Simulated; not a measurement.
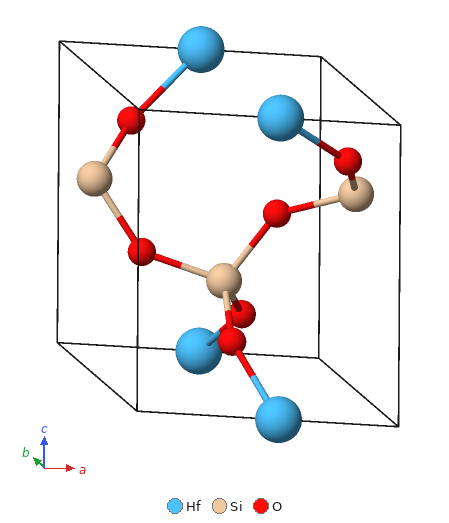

Crystal structure, ball-and-stick style, seen slightly off an axis. The lines enclose the cell (the run's own, in a reduced setting); boundary atoms appear with their images.

```xyz
9
Lattice="0.0000 -5.0147 0.0000 -4.9545 2.5073 0.0012 0.1717 0.0000 -5.8816" Properties=species:S:1:pos:R:3 pbc="T T T"
Hf    0.0000   -2.7153    0.0000
Si   -2.3877   -1.1718   -2.0275
Si   -2.3952   -3.6791   -3.8529
O    -2.5765   -2.1314   -3.3420
O    -3.7226    0.9068   -4.6903
O    -1.0603   -1.6006   -1.1901
O    -2.2064    0.3760   -2.5384
O    -1.0763   -3.7705   -4.8077
O    -3.7066   -1.2632   -1.0727
```

Setup: unnamed code, DFT PBE, scalar-relativistic, plane waves, PAW; a kinetic-energy cutoff of 420 eV, k-points about 0.27 Å⁻¹ apart, Gaussian smearing of 0.02 eV, no spin polarisation.

### What net charge does each kind of atom have (Bader)?

Hf +2.63 e; Si +3.28 e; O -1.66 to -1.47 e.

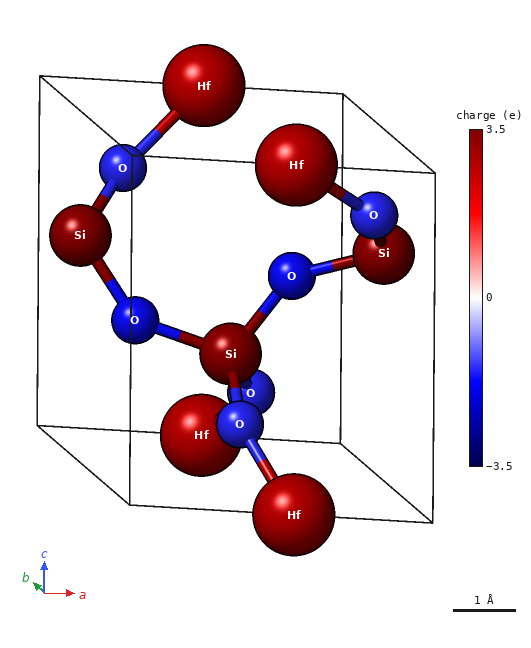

The atoms coloured by those charges.

The cell started as a structure type filled with these elements by a generator (whether the compound takes this form wasn't checked). Earlier steps of the study, as a rule a relaxation of our own, may have changed the cell and positions, so they can lie some per cent off the listed ones. The program was used for an electronic-structure calculation on it.

Time and hardware: the PBE single point behind this (9 atoms in its input) took 8.3 min of wall time on one thread of Intel Xeon at 2.5 GHz (Skylake/Cascade Lake), with a peak memory of 0.91 GiB. The command was `dft run input.yaml --threads 1 --pin off --max-ram 2560MiB --backend cpu --events-out ev --progress --plain --runs-dir out`. The host was shared, and the program was a development build.
